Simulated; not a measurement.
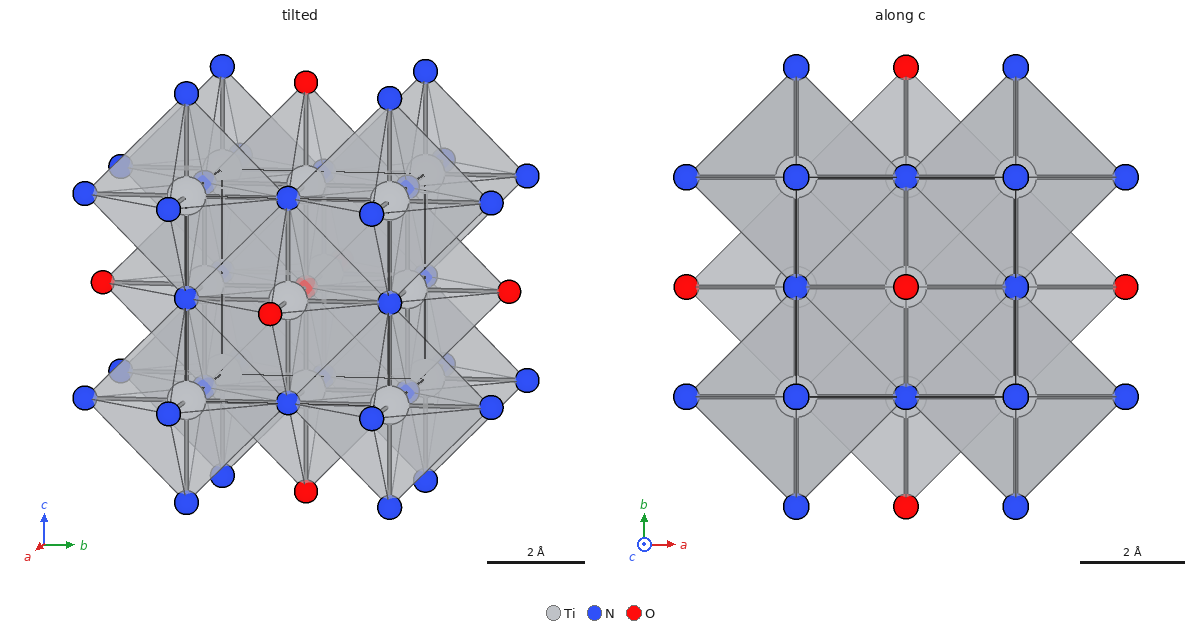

An orthographic polyhedral view of the structure, slightly off an axis and along the c axis. The parallelepiped is the conventional unit cell. Some atoms of the next cells are drawn as well.

Ti4N3O, space group Pm-3m (No. 221), a = 4.255 Å, b = 4.255 Å, c = 4.255 Å, α = 90.00°, β = 90.00°, γ = 90.00°. It goes back to a structure type filled with these elements by a generator (whether the compound takes this form wasn't checked). Earlier steps of the study, as a rule a relaxation of our own, may have changed the cell and positions, so they can lie some per cent off the listed ones. The program was used for an electronic-structure calculation on it.

This one geometry was computed with an electronic-structure code (DFT, plane waves, PAW) at three levels of theory: PBE+U (U_eff = 4.00 eV on Ti d), PBE and r2SCAN.

Which level gives the highest pressure at this volume, and what does that say about its equilibrium volume?

Highest: PBE+U (U_eff = 4.00 eV on Ti d) (6.1 GPa), which points to the largest equilibrium volume. Lowest, with the smallest volume: r2SCAN (-3.2 GPa). Levels within 0.5 GPa of each other can't be told apart.

How does the band gap change with the level of theory?

All levels give a metal.

Collect the results in a table.

| level | cutoff (eV) | k-mesh of the run's cell | gap (eV) | pressure (GPa) |
| --- | --- | --- | --- | --- |
| PBE+U (U_eff = 4.00 eV on Ti d) | 420 | 10×10×10 | metal | 6.1 |
| PBE | 420 | 10×10×10 | metal | 0.0 |
| r2SCAN | 500 | 10×10×10 | metal | -3.2 |

Gaps are taken on the k-mesh, the band path or extra points of each run.

Wall time of the runs with 8 atoms in the input: PBE single point, 30 s; PBE+U single point, 33 s; r2SCAN single point, 40 s. They ran on 4 threads of Intel Xeon Platinum 8259CL (Skylake/Cascade Lake). Launch command: `dft run input.yaml --threads 4 --pin off --max-ram 8192MiB --backend cpu --events-out ev --progress --plain --runs-dir out`. This isn't a like-for-like benchmark. The hosts were shared, so the times are rough. The program was a development build.
